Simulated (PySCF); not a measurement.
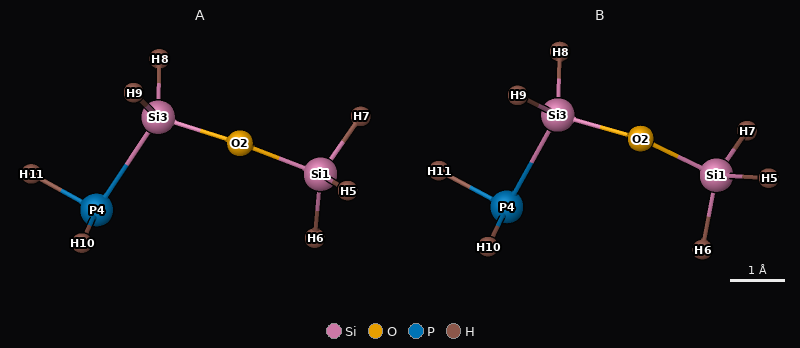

Two geometries of Si2PH7O, drawn at one scale. One is the start of a relaxation, the other its converged end. A ball-and-stick model, seen face on.

All numbers below come from PBE0-D3(BJ)/def2-SVP geometry optimisation, gas phase in PySCF. 

Which one is relaxed?

Answer. Structure B is the relaxed one. The start comes from GFN2-xTB. The energy falls by 5.36 kcal/mol in 10 geometry steps. Largest force component: 1 eV/Å at the start, 0.0073 eV/Å at the end. The largest move after the best rigid fit is that of H7, 0.56 Å. By element the largest moves are H 0.56 Å, O 0.33 Å, P 0.24 Å, Si 0.15 Å. Near-neighbour distances that change, for instance: P4–H10 1.385 → 1.429 Å, O2–Si3 1.615 → 1.658 Å, Si1–O2 1.623 → 1.660 Å, Si3–H8 1.464 → 1.496 Å. Among the angles between lasting bonds that change: Si1–O2–Si3 160.5° → 143.2°, O2–Si1–H5 103.8° → 108.0°, O2–Si1–H7 106.4° → 110.3°.

Timing: the PBE0-D3(BJ)/def2-SVP geometry optimisation behind this (11 atoms in its input) took 37 s on one thread (processor not recorded).
